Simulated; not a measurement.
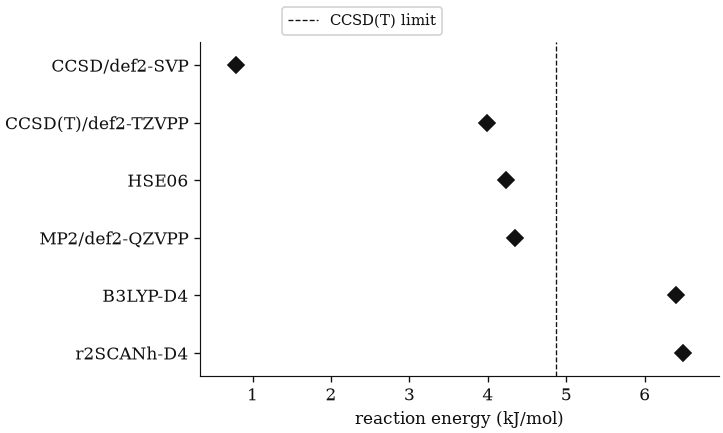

Electronic reaction energy of Si₃H₈O₂ (O[SiH]([SiH3])O[SiH3]) + GeHOF ([OH][Ge][F]) [singlet] → GeSiH₃OF ([F][Ge][O][SiH3]) [singlet] + Si₂H₆O₂ (O[SiH](O)[SiH3]) (SMILES in brackets) at several levels (functionals in def2-TZVPP unless a basis is named), isolated molecules at PBE0-D4 triple-zeta geometries, minima by their frequencies, no zero-point or thermal terms. The line is frozen-core CCSD(T) at the basis limit (MP2 extrapolated from triple and quadruple zeta, plus CCSD(T) less MP2 in a smaller set). No dispersion term is added to HSE06. The distance of CCSD/def2-SVP, CCSD(T)/def2-TZVPP and MP2/def2-QZVPP to the limit includes basis error.

What range do the values span, the line included?

Answer. From 0.8 kJ/mol (CCSD/def2-SVP) to 6.5 kJ/mol (r2SCANh-D4).

Give the values.

Answer.
```csv
level,kJ/mol,less CCSD(T) limit
CCSD/def2-SVP,0.8,−4.1
CCSD(T)/def2-TZVPP,4.0,−0.9
HSE06,4.2,−0.6
MP2/def2-QZVPP,4.3,−0.5
B3LYP-D4,6.4,1.5
r2SCANh-D4,6.5,1.6
CCSD(T) limit,4.9,0.0
```

Caveats: no scalar relativity up to krypton; outer-core shells are correlated without core-valence functions, which makes the correlated values less sure; one conformer of each flexible molecule.
